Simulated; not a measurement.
# AlCd in the L11 ordering: electron–phonon coupling and resistivity, part 2 of 3

The plan: relax AlCd in the L11 ordering, check its phonons, and, if the lattice is stable, compute its Eliashberg function and ρ(T).

DFT PBEsol, scalar-relativistic, plane waves, PAW.

So far. Step 2 (Relaxing cell and atoms): The largest force is now zero by symmetry and the largest stress component 0.040 GPa. Step 3 (Relaxing tightly for phonons): The largest force is now zero by symmetry and the largest stress component 0.0019 GPa, small enough for phonons. The relaxed cell has a = 2.916, c = 15.499 Å (conventional setting).

The structure was built from a prototype and need not be the compound's stable phase.

### Step 4. Phonons by linear response: q 2×2×2, k 6×6×6

Before any scattering is computed, the phonons show whether the structure is a minimum.

The input, input.yaml:

```yaml
crystal:
  lattice:
    - [4.3574053583, 2.2954830713, 2.2954830713]
    - [2.2954830713, 4.3574053583, 2.2954830713]
    - [2.2954830713, 2.2954830713, 4.3574053583]
  atoms:
    - { symbol: Al, position: [0.0, 0.0, 0.0] }
    - { symbol: Cd, position: [0.5, 0.5, 0.5] }
kpoints:
  mp_grid: { grid: [6, 6, 6] }
hamiltonian:
  xc: pbesol
scf:
  occupations: { method: methfessel_paxton, width: 0.2 }
output:
  eigenvalues: true
phonons:
  method: dfpt
  qmesh: [2, 2, 2]
  temperatures: { t_max: 1000, t_step: 50 }
  qpath:
    path:
      - [[0.0, 0.0, 0.0], [0.5, 0.5, 0.5], [0.81563488, 0.18436512, 0.5]]
      - [[0.5, -0.18436512, 0.18436512], [0.5, 0.0, 0.0], [0.0, 0.0, 0.0], [0.34218256, -0.34218256, 0.0]]
      - [[0.65781744, 0.0, 0.34218256], [0.5, 0.0, 0.5], [0.0, 0.0, 0.0]]
    npoints: 10
```

Started as:

```sh
$ dft run input.yaml --threads 4 --pin off --max-ram 8192MiB --backend cpu --events-out ev --progress --plain --runs-dir out
```

Numbers of over 12 decimals in the logs are rounded to 6 here.

Log:

```text
[...]
Crystal: 2 atoms, lattice volume = 38.044 Å³
Basis set: ecut = 420 eV, 743 PW (Γ), exchange–correlation on 80×80×80 points (8 copies of the dense FFT grid, shifted against one another)
Bands: 16, of which v1, the nominal top of the filled ones, is band 12 counted from 1 (11 counted from 0)
Symmetry: 12 space group operations
k-points: 32 of 216
[...]
SCF iter   1: F=—  HF=-8708.424142 eV  |F-HF|=—  |Δ(HF+E_count)|=         —  Δρ=4.96e-3  dr2=1.24e-2  ethr=1.77e-3  ⟨swp⟩=4.8  Hψ=2294  notcnv=0
[...]
SCF iter   8: F=-8708.420953 eV  HF=-8708.420953 eV  |F-HF|=1.82e-12  |Δ(HF+E_count)|=  3.64e-12  S|Δr|=    0.00e0  Δρ=2.21e-8  dr2=5.88e-14  ethr=1.00e-12  ⟨swp⟩=5.4  Hψ=1832  notcnv=0
SCF 1 converged in 8 iterations: F = -8708.420953 eV  dr2 = 5.88e-14
[...]
phonons: the bands overlap, so this run is a metal and interpolates without the dipole-dipole term. If the crystal is really an insulator or semiconductor, its LO-TO splitting is missing
NSCF: frozen V_eff on 32 k-points
[...]
DFPT response loops at q = (0, 0, 0) (fractional): preconditioner auto → Kerker (q_TF=auto, 2.509 Å⁻¹) (partly filled bands, converged f_vac=0.000); β = 1.00, the filter's whole step (`scf.mixing.beta` (0.50) is not read by the response loops under this deck's `scf.mixing.preconditioner`; to damp them name `kerker` or `kerker_dos`, under which they read `scf.mixing.beta`, and type it under 1.00, their step now; both keys bind the ground state too); Broyden in place of MSR1
[...]
SCF converged after 8 iterations
Stability not checked: this state was not tested for a lower state beside it, because cold or Methfessel-Paxton smearing, or corrected tetrahedra, fill the levels in a way that the test cannot read (fill_not_monotonic; see scf.lower_state_search)
Free energy (F): -8708.420953 eV
[...]
Internal energy: -8708.423771 eV  (E = F + TS)
E sigma→0 (E₀):  -8708.421657 eV
Entropy (-TS):   0.002818 eV (1.409 meV/atom)
Fermi energy:    11.666023 eV
Step filling:    the computed levels leave a gap of 0.2395 eV = 1.2 smearing widths at the electron count; against every level under it full and every level over it empty, smearing changes F+E_penalty+E_count by +1.729 meV and its σ→0 estimate by +1.024 meV
[...]
--- Band table (eV; the first three rows and the last of 32) ---
  k-point 0: bands = [... 8 lower, 3.0562, 3.0562, 7.8370, 8.0985, 23.4528, 23.5366, 23.5366, 24.0582]
  k-point 1: bands = [... 8 lower, 2.7426, 3.0066, 8.0241, 9.3385, 18.3279, 21.2828, 21.9791, 22.2833]
  k-point 2: bands = [... 8 lower, 3.1688, 4.7270, 9.3990, 11.7812, 13.1841, 16.6710, 19.7927, 20.4939]
  k-point 31: bands = [... 8 lower, 3.0577, 3.0577, 3.6506, 14.5834, 15.6936, 23.7177, 23.7177, 23.8547]
--- Phonons (Γ-DFPT): 2 representative perturbations + reference (Σ response iterations 7) ---
  ASR residual: 8.467e-6 → 0.000e0 eV/Å²; symmetrization residual: 1.243e-6 eV/Å²
  ASR residual per site (eV/Å²): 2.37e-6 8.47e-6
  Γ frequencies (cm⁻¹): 0.00 0.00 0.00 69.18 69.18 178.46
--- Phonons (arbitrary-q DFPT): 4 irreducible q on the 2×2×2 mesh ---
  q = [0.0000, 0.0000, 0.0000] (star 1, of the zone-centre solve; hermiticity 2.25e-6, symmetrization 1.10e-11): -0.00 -0.00 0.00 69.18 69.18 178.46
  q = [0.0000, 0.0000, -0.5000] (star 3, 4 solved perturbations in 360 linear systems a pass and spin channel, the states on 112 of 216 k-point pairs; hermiticity 1.51e-7, symmetrization 1.89e-13): 56.53 82.26 135.63 165.14 178.25 223.53
[...]
q = [-0.5000, -0.5000, -0.5000] (star 1, 2 solved perturbations on 68 of 216 k-point pairs; hermiticity 1.51e-12, symmetrization 2.46e-12): 38.48 38.48 62.09 62.09 87.51 153.96
  sum rule: each row above includes the acoustic sum rule's correction from the zone centre's row sums; it moved no ω² by more than (0.25 cm⁻¹)²
  mesh force constants: q→R imaginary residual 1.39e-17; ASR residual 8.467e-6 → 0.000e0 eV/Å²; symmetrization residual 1.801e-15 eV/Å²
  interpolated dispersion: 73 rows × 6 modes
  density of states and harmonic sums: on the 26×26×26 q-mesh, interpolated from the force constants of a 2×2×2 supercell (no non-analytic term)
  largest difference from the sums on the solved wave vectors: F 1.69e-1 eV, S 2.33e-4 and C_V 6.42e-5 eV/K
  zero-point energy: 0.046540 eV/cell   skipped modes (ω ≤ 0): 13, of them read as no rigid motion or as one in doubt: 10 (4.950e-3 modes/cell left out, lowest -12.59 cm⁻¹)   left out of the sums: 8.53e-4 of the cell's modes: C_V's classical limit lies that fraction below 3 k_B per atom; for a crystal, a wire or a layer, F and S can be off by more, and a phonons.interpolated_qmesh denser along its periods is the remedy for the sampling
```

Run time: 25 s. Hardware: 4 threads of Arm Neoverse V2, shared host; peak memory 0.66 GiB; 94 s of CPU time.

The column dr2 measures how far the density is from self-consistency, as an energy; F and HF (Harris–Foulkes) agree once it is small.

This step gave:

* share of imaginary modes in the plain interpolation between solved wavevectors: 9.00e-4
* highest frequency, solved or plainly interpolated: 233.1 cm⁻¹

Solved on the 2×2×2 mesh alone; all other wavevectors are interpolated. Phonon branches along the path, in cm⁻¹:

| point | branch 1 | branch 2 | branch 3 | branch 4 | branch 5 | branch 6 |
| --- | --- | --- | --- | --- | --- | --- |
| Γ | 0 | 0 | 0 | 69 | 69 | 178 |
| T | 38 | 38 | 62 | 62 | 88 | 154 |
| H2 | 27 | 131 | 132 | 188 | 192 | 206 |
| jump to H0 | 27 | 131 | 132 | 188 | 192 | 206 |
| L | 56 | 82 | 136 | 165 | 178 | 224 |
| Γ | 0 | 0 | 0 | 69 | 69 | 178 |
| S0 | 28 | 130 | 135 | 188 | 194 | 204 |
| jump to S2 | 28 | 130 | 135 | 188 | 194 | 204 |
| F | -13 | 82 | 140 | 143 | 196 | 233 |
| Γ | 0 | 0 | 0 | 69 | 69 | 178 |

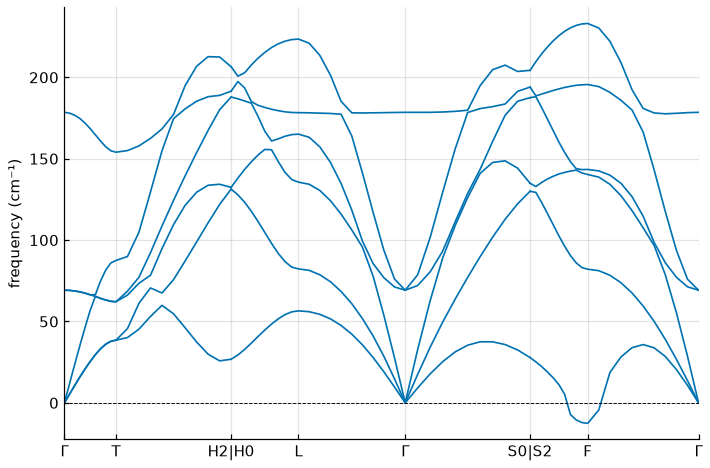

Phonon branches along the path.

Lowest modes at the softest wavevector of the mesh. Modes at q = (0.500, 0.500, 0.000), with each element's share of the kinetic energy (negative means imaginary):

| mode | frequency (cm⁻¹) | Al % | Cd % |
| --- | --- | --- | --- |
| 1 | -12.6 | 3 | 97 |
| 2 | 82.1 | 2 | 98 |
| 3 | 140.3 | 98 | 2 |
| 4 | 143.4 | 37 | 63 |
| 5 | 195.6 | 63 | 37 |
| 6 | 233.1 | 98 | 2 |

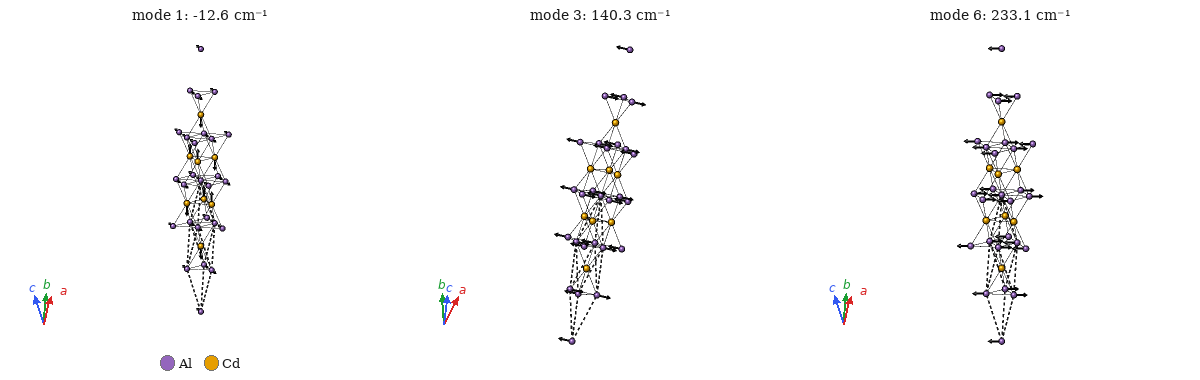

Displacement patterns of modes 1, 3 and 6 at q = (0.500, 0.500, 0.000); arrows are exaggerated. Bonds to atoms that aren't drawn are left out. 2×2×2 cells are drawn. The axes are those of the cell as run, not the conventional ones. Some periodic images of atoms are drawn too.

Among the solved wavevectors the lowest mode, translations apart, is -12.6 cm⁻¹, imaginary.

### Step 5. Phonons: q 3×3×3, k 9×9×9

An imaginary mode on so few k-points may come from the sampling, so the phonons are repeated with another q and k mesh.

Edit input.yaml of step 4 so:

```diff
@@ -9,3 +9,3 @@
 kpoints:
-  mp_grid: { grid: [6, 6, 6] }
+  mp_grid: { grid: [9, 9, 9] }
 hamiltonian:
@@ -18,3 +18,3 @@
   method: dfpt
-  qmesh: [2, 2, 2]
+  qmesh: [3, 3, 3]
   temperatures: { t_max: 1000, t_step: 50 }
```

Log:

```text
[...]
Crystal: 2 atoms, lattice volume = 38.044 Å³
Basis set: ecut = 420 eV, 743 PW (Γ), exchange–correlation on 80×80×80 points (8 copies of the dense FFT grid, shifted against one another)
Bands: 16, of which v1, the nominal top of the filled ones, is band 12 counted from 1 (11 counted from 0)
Symmetry: 12 space group operations
k-points: 85 of 729
[...]
SCF iter   1: F=—  HF=-8708.432146 eV  |F-HF|=—  |Δ(HF+E_count)|=         —  Δρ=4.64e-3  dr2=7.21e-3  ethr=1.77e-3  ⟨swp⟩=4.7  Hψ=6034  notcnv=0
[...]
SCF iter   8: F=-8708.429983 eV  HF=-8708.429983 eV  |F-HF|=0.00e0  |Δ(HF+E_count)|=    0.00e0  S|Δr|=    0.00e0  Δρ=3.66e-8  dr2=3.80e-13  ethr=1.00e-12  ⟨swp⟩=5.7  Hψ=4992  notcnv=0
SCF 1 converged in 8 iterations: F = -8708.429983 eV  dr2 = 3.80e-13
[...]
SCF converged after 8 iterations
[...]
Free energy (F): -8708.429983 eV
[...]
Internal energy: -8708.428589 eV  (E = F + TS)
E sigma→0 (E₀):  -8708.429635 eV
Entropy (-TS):   -0.001395 eV (-0.697 meV/atom)
Fermi energy:    11.797584 eV
[...]
--- Band table (eV; the first three rows and the last of 85) ---
  k-point 0: bands = [... 8 lower, 3.1341, 3.1341, 7.8314, 8.0984, 23.4578, 23.4749, 23.4749, 24.0353]
  k-point 1: bands = [... 8 lower, 2.9730, 3.1108, 7.8470, 8.7288, 20.1993, 21.9487, 22.8681, 23.5882]
  k-point 2: bands = [... 8 lower, 3.0523, 3.1079, 8.3341, 10.0883, 16.4027, 20.1691, 20.5993, 21.5951]
  k-point 84: bands = [... 8 lower, 3.1125, 3.5597, 3.9607, 14.8724, 15.9523, 20.1895, 21.7566, 23.3838]
[...]
ASR residual: 7.131e-6 → 0.000e0 eV/Å²; symmetrization residual: 3.831e-6 eV/Å²
  ASR residual per site (eV/Å²): 5.75e-6 7.13e-6
  Γ frequencies (cm⁻¹): 0.00 0.00 0.00 70.54 70.54 193.34
--- Phonons (arbitrary-q DFPT): 6 irreducible q on the 3×3×3 mesh ---
[...]
interpolated dispersion: 73 rows × 6 modes
[...]
zero-point energy: 0.048105 eV/cell   skipped modes (ω ≤ 0): 3   left out of the sums: 2.54e-5 of the cell's modes: C_V's classical limit lies that fraction below 3 k_B per atom; for a crystal, a wire or a layer, F and S can be off by more, and a phonons.interpolated_qmesh denser along its periods is the remedy for the sampling
```

It took 3.7 min on 4 threads; peak memory 1.3 GiB; 14 min of CPU time.

Numbers from this step:

```
zero point energy                                                              : 0.04810 eV/cell
share of imaginary modes in the plain interpolation between solved wavevectors : 0
highest frequency, solved or plainly interpolated                              : 264.7 cm⁻¹
Debye temperature (second moment)                                              : 268 K
```

Solved on the 3×3×3 mesh alone; all other wavevectors are interpolated. The phonon branches at the labelled points (cm⁻¹):

| point | branch 1 | branch 2 | branch 3 | branch 4 | branch 5 | branch 6 |
| --- | --- | --- | --- | --- | --- | --- |
| Γ | 0 | 0 | 0 | 70 | 70 | 193 |
| T | 36 | 36 | 61 | 61 | 84 | 170 |
| H2 | 36 | 127 | 130 | 174 | 212 | 234 |
| jump to H0 | 36 | 127 | 130 | 174 | 212 | 234 |
| L | 56 | 81 | 136 | 163 | 165 | 265 |
| Γ | 0 | 0 | 0 | 70 | 70 | 193 |
| S0 | 37 | 126 | 133 | 173 | 217 | 231 |
| jump to S2 | 37 | 126 | 133 | 173 | 217 | 231 |
| F | 25 | 80 | 138 | 139 | 193 | 259 |
| Γ | 0 | 0 | 0 | 70 | 70 | 193 |

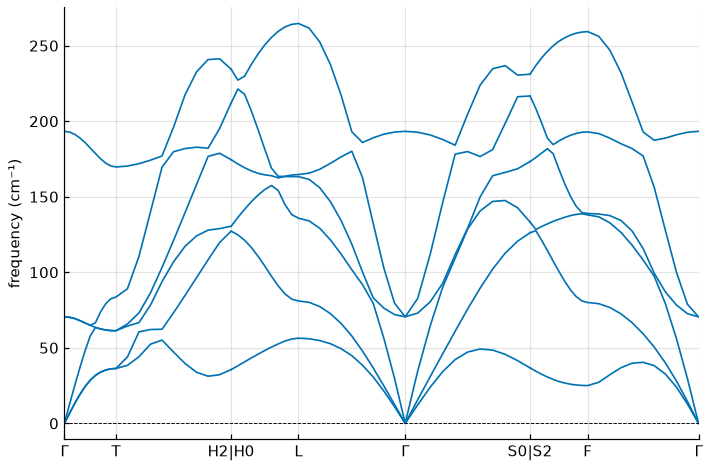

Phonon branches along the path.

Lowest modes at the softest wavevector of the mesh. The modes at q = (-0.333, -0.333, -0.333) (shares of kinetic energy by element, %):

| mode | frequency (cm⁻¹) | Al % | Cd % |
| --- | --- | --- | --- |
| 1 | 33.3 | 4 | 96 |
| 2 | 33.3 | 4 | 96 |
| 3 | 62.8 | 96 | 4 |
| 4 | 62.8 | 96 | 4 |
| 5 | 71.5 | 7 | 93 |
| 6 | 176.3 | 93 | 7 |

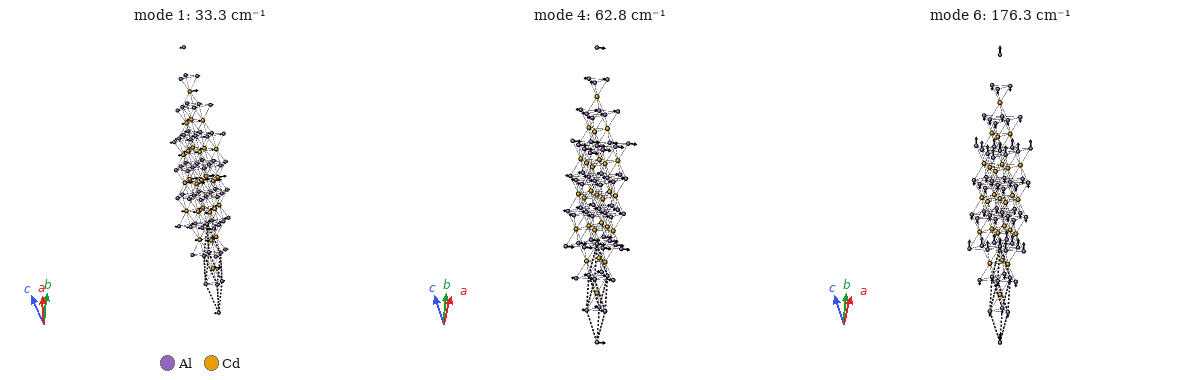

Displacement patterns of modes 1, 4 and 6 at q = (-0.333, -0.333, -0.333); arrows are exaggerated. Bonds to atoms that aren't drawn are left out. 3×3×3 cells are drawn. The axes are those of the cell as run, not the conventional ones. Some periodic images of atoms are drawn too.

Among the solved wavevectors the lowest mode, translations apart, is 33.3 cm⁻¹, so these are real on this k mesh. This mesh lacks the wavevector at which the coarser one was unstable.

[end of part 2 of 3]

[Logs are printed without paths, hosts, clocks, repeated set-up lines and the standing remarks that a program may print on its own settings, such as how far it seeks lower states.]

[Hosts, paths, dates, database ids (printed as entryN), source tags and the programs' standing remarks are cut or masked in the printed files.]
